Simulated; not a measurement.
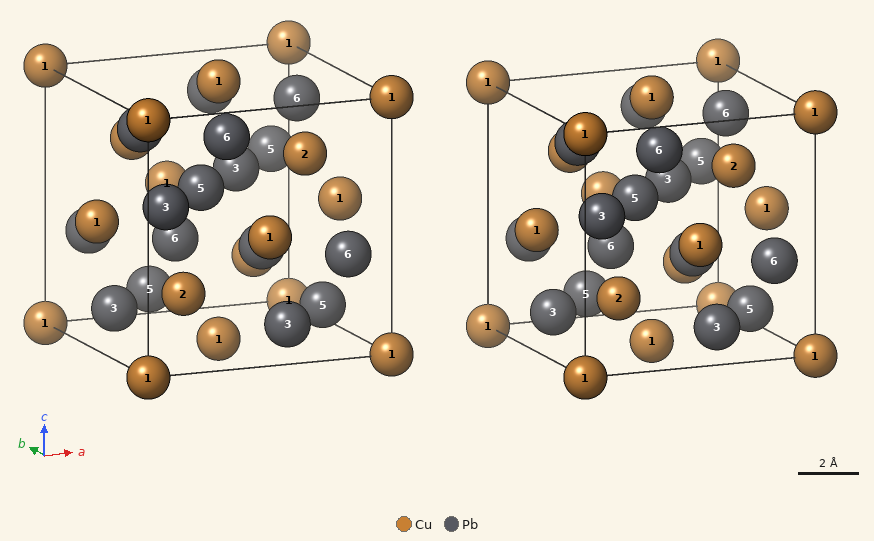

Two geometries of solid CuPb₂ (built on the cubic Laves (C15)_227 type) (coarse preliminary run), drawn at one scale. One is the start of a relaxation, the other its converged end. The picture is a spheres-only view of the conventional cell (4 times the calculation's cell), seen slightly off an axis. Lengths and directions refer to the drawn axes.

Theory: DFT PBE, scalar-relativistic, plane waves, PAW. Set-up: plane-wave cutoff 420 eV; k-point mesh 4 × 4 × 4; occupations gaussian; smearing width 0.1 eV; no spin polarisation; cell and atoms relaxed; force threshold 0.04 eV/Å; at most 70 steps.

**Which geometry has the lower energy?**

The left one is the relaxed one. Case: cubic Laves (C15) type (Fd-3m, No. 227). The atoms keep their places relative to the cell (all moves are under 0.005 Å). The drawn cell changes as follows: a = b = c 8.439 → 8.922 Å (+5.7 %); the volume changes by +18.2 %. Some distances before and after: Cu–Cu 3.654 → 3.863 Å, Cu–Pb 3.499 → 3.699 Å, Pb–Pb 2.984 → 3.154 Å. The space group stays Fd-3m (No. 227). Over 2 accepted moves (3 points after the start) the energy falls by 0.752 eV per cell of the calculation. All forces vanish by symmetry, so only the cell relaxes. The pressure goes from 9.90 to 0.35 GPa. At 1 point the geometry stayed and the basis and grid were re-selected for the new cell (energy shift of 5.2 meV per cell of the calculation at most each time). Cost: 21 s on 1 thread of Arm Neoverse V2, on a shared host, peak memory 0.45 GiB.
